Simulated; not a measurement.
# Electron bands of 1T-PtSe₂, 1 layers

1T-PtSe₂, 1 layers, a = 3.750 Å in the plane. The plot shows bands calculated with the PBE functional and spin–orbit coupling (a plane-wave cutoff of 420 eV and 12 × 12 × 1 k-points). Zero is the top of the valence band.

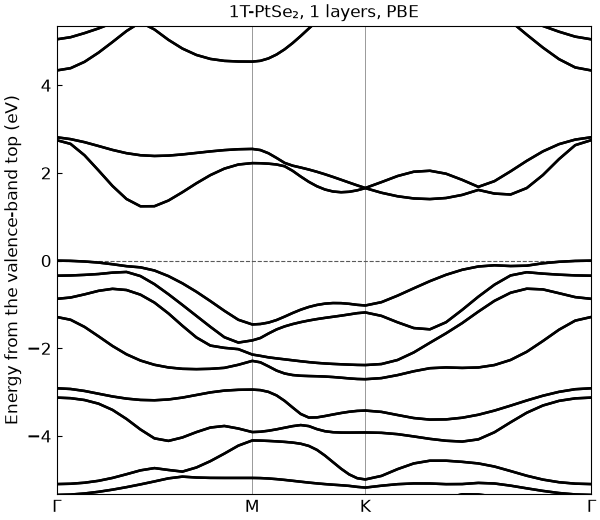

Along this path the valence-band top lies at Γ and the conduction-band bottom between Γ and M (about 43 % of the way from Γ). The gap between them is 1.24 eV and indirect; the smallest vertical gap is 1.39 eV, between Γ and M (about 43 % of the way from Γ). The uppermost set of filled bands, four in number, spans 2.7 eV on these lines. PBE as a rule gives too small a gap, so the measured one is probably larger.

```
point  highest filled (eV)  lowest empty (eV)  difference (eV)
    Γ                 0.00               2.75             2.75
    M                −1.46               2.22             3.68
    K                −1.02               1.65             2.68
```

Cost of the run (SCF and bands, PBE, spin-orbit, PtSe2, 3 atoms, k-mesh 12×12×1, cutoff 420 eV): 1.9 min of wall time on 2 threads of Arm Neoverse V2, shared host.
